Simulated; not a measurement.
C₆H₁₄Cl₂O₂Zr (SMILES CC(C)[O][Zr]([Cl])([Cl])[O]C(C)C)

The calculation's input:

```
crystal:
  periodic: [false, false, false]
  atoms:
    - {symbol: C, position_ang: [-0.928395, 2.202114, -2.946012]}
    - {symbol: C, position_ang: [-0.785625, 0.898886, -2.187500]}
    - {symbol: C, position_ang: [-2.053239, 0.505389, -1.457164]}
    - {symbol: O, position_ang: [0.273681, 1.012539, -1.267119]}
    - {symbol: Zr, position_ang: [1.551220, 1.157211, 0.113843]}
    - {symbol: Cl, position_ang: [1.432338, 3.340329, 1.030473]}
    - {symbol: Cl, position_ang: [3.695766, 0.670675, -0.771882]}
    - {symbol: O, position_ang: [1.156441, -0.095232, 1.470634]}
    - {symbol: C, position_ang: [0.739727, -1.141838, 2.314083]}
    - {symbol: C, position_ang: [-0.585698, -1.692368, 1.829289]}
    - {symbol: C, position_ang: [1.824289, -2.197573, 2.374274]}
    - {symbol: H, position_ang: [-1.183651, 3.013210, -2.259458]}
    - {symbol: H, position_ang: [0.004991, 2.456789, -3.450786]}
    - {symbol: H, position_ang: [-1.717001, 2.122412, -3.697606]}
    - {symbol: H, position_ang: [-0.513337, 0.101179, -2.890618]}
    - {symbol: H, position_ang: [-1.910646, -0.428627, -0.910577]}
    - {symbol: H, position_ang: [-2.337468, 1.285520, -0.745990]}
    - {symbol: H, position_ang: [-2.874661, 0.368391, -2.163844]}
    - {symbol: H, position_ang: [0.604132, -0.708804, 3.313435]}
    - {symbol: H, position_ang: [-1.338601, -0.903124, 1.785077]}
    - {symbol: H, position_ang: [-0.945295, -2.473282, 2.502878]}
    - {symbol: H, position_ang: [-0.473607, -2.124599, 0.831217]}
    - {symbol: H, position_ang: [1.978210, -2.640391, 1.386899]}
    - {symbol: H, position_ang: [2.767479, -1.761069, 2.706456]}
    - {symbol: H, position_ang: [1.545651, -2.991936, 3.070295]}
basis:
  gaussian: {orbitals: def2-TZVPP}
hamiltonian: {xc: pbe0, dispersion: d4}
output: {orbitals: {seedname: orbitals}}
```

Run with:

```sh
dft run in.yaml --threads 11 --pin off --events-out ev --progress --plain --max-ram 120832MiB --backend cuda --devices 0, --max-vram 75GiB
```

Geometry: PBE0-D4/def2-TZVP; core potentials replace the inner electrons of Zr.

The calculation used RKS PBE0-D4/def2-TZVPP.

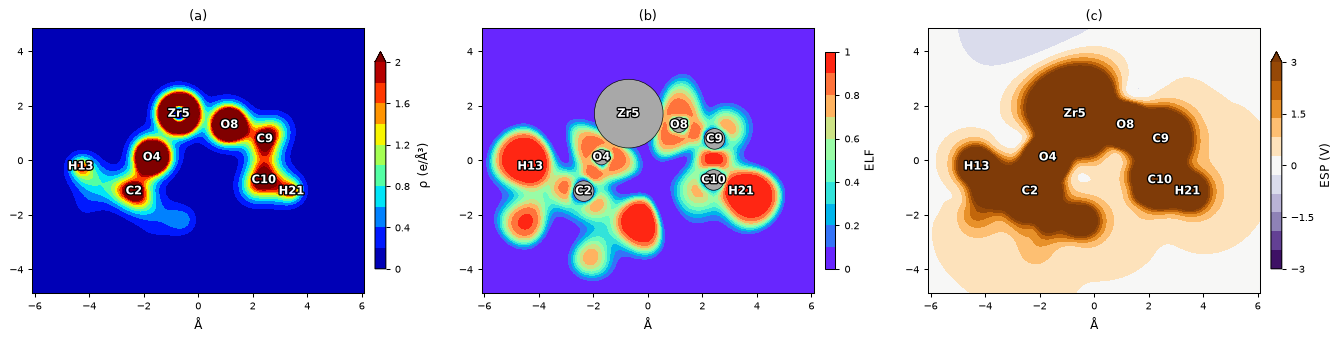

Figure 1. (a) electron density; (b) ELF; (c) molecular electrostatic potential on the plane of atoms O4, Zr5 and O8. Grey discs cover the atomic cores in the ELF map.

> Interpret the plot.

- The plane passes through C, O, Zr and H nuclei.
- C–O (1.41 Å): ρ at the midpoint is about 2 e/Å³, with its minimum of 1.7 e/Å³ about 0.5 Å from C; the ELF peaks at about 0.90 between the atoms (a polar covalent bond).
- C–C (1.51 Å): the density is about 1.7 e/Å³ at the midpoint; the ELF peaks at about 0.95 between the atoms; localised, covalent bonding.
- Zr–O (1.89 Å): the density is about 1 e/Å³ at the midpoint; the ELF peaks at about 0.80 in the valence shell of O, 0.5 Å from its nucleus, and drops to about 0.20 between the two atoms.
- C–H (1.09 Å): the density is about 2 e/Å³ at the midpoint; the ELF climbs to about 1 towards the hydrogen, as it does in any bond to H (an ordinary covalent bond to hydrogen).
- In this plane, outside the dense part of the molecule, the potential is most negative (−0.6 V) near Cl6, which lies off the plane.

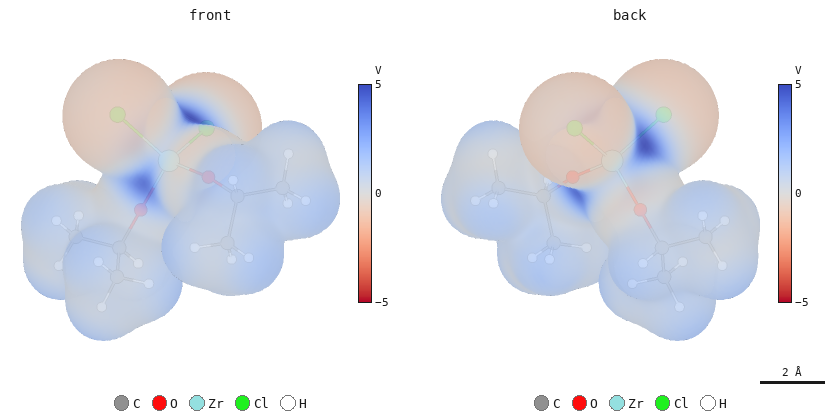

Figure 2. The electrostatic potential painted on the density surface at 0.004 e/bohr³, seen from the front and from behind; red is negative and blue positive.

> Describe the electrostatic potential map.

The most negative region (about −0.7 V, or −16 kcal/mol for a unit charge) lies over Cl6 and Cl7, the most positive (about +4.3 V, or +99 kcal/mol for a unit charge) over Zr5.

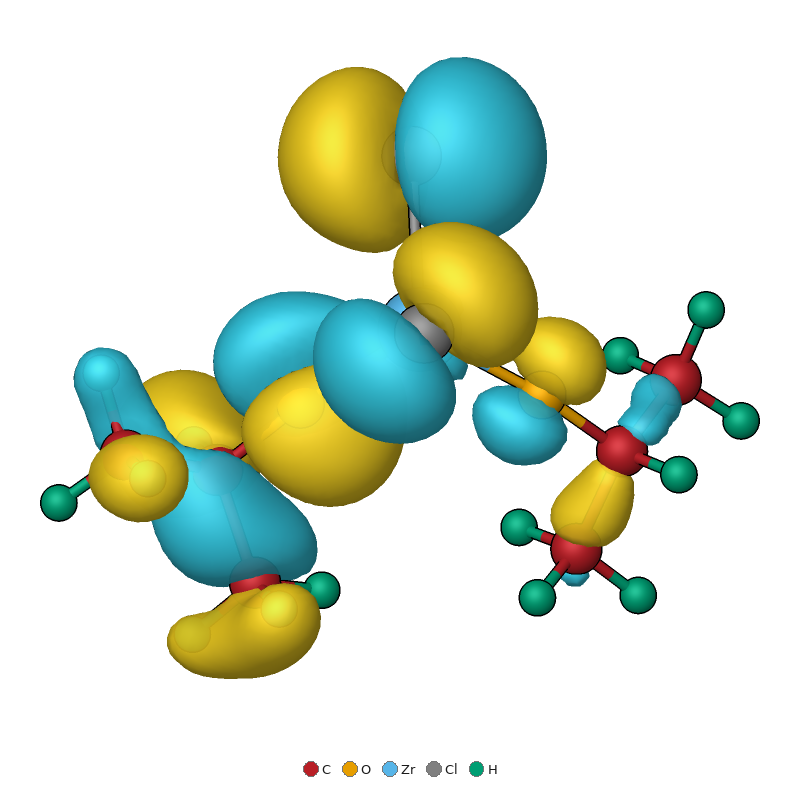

Figure 3. The HOMO−1 at ±0.06 Å⁻³ᐟ² (yellow and cyan are the two phases), seen at a tilt.

> Describe this orbital and give its energy.

By Hirshfeld shares it lies mainly on O4 (about 30 %), Cl7 (about 25 %), Cl6 (about 10 %) and C2 (about 10 %). Its energy is −8.48 eV.

Cost: the PBE0-D4/def2-TZVPP single point behind this (25 atoms in its input) took 2 s of wall time on one NVIDIA H100 GPU, with 11 threads of AMD EPYC 7R13. The host was shared with other jobs. The program was a development build.
